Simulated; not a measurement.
# Where the states of liquid Be₁₃.₈F₅₇.₇La₀.₈Li₂₇.₇ at 873 K lie

Liquid Be₁₃.₈F₅₇.₇La₀.₈Li₂₇.₇ at 873 K. The cell, 253 atoms, is a snapshot of molecular dynamics with a machine-learned potential. A PBE calculation by the program (a plane-wave cutoff of 420 eV and the Γ point alone). The curves show what each element contributes.

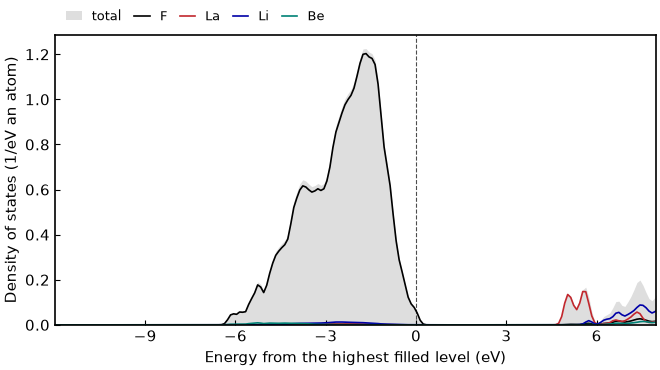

Filled and empty levels are 5.0 eV apart. Only the Γ point was run; other k-points may narrow this a little. The uppermost 1.5 eV of filled states are almost all F p. The first empty states are La 4f, which PBE puts too low; in reality La 5d states lie below them. The coloured curves come from projections on atomic orbitals, which miss part of the empty states. Gaps from PBE are as a rule too small. This cell is one sample of the disorder; single levels at the edges of the gap, and with them its width, differ from sample to sample.

Measured cost: 1.9 min on 8 threads of Arm Neoverse V1, shared host (SCF and DOS, PBE, Li70La2Be35F146, 253 atoms, k-mesh 1×1×1, cutoff 420 eV).
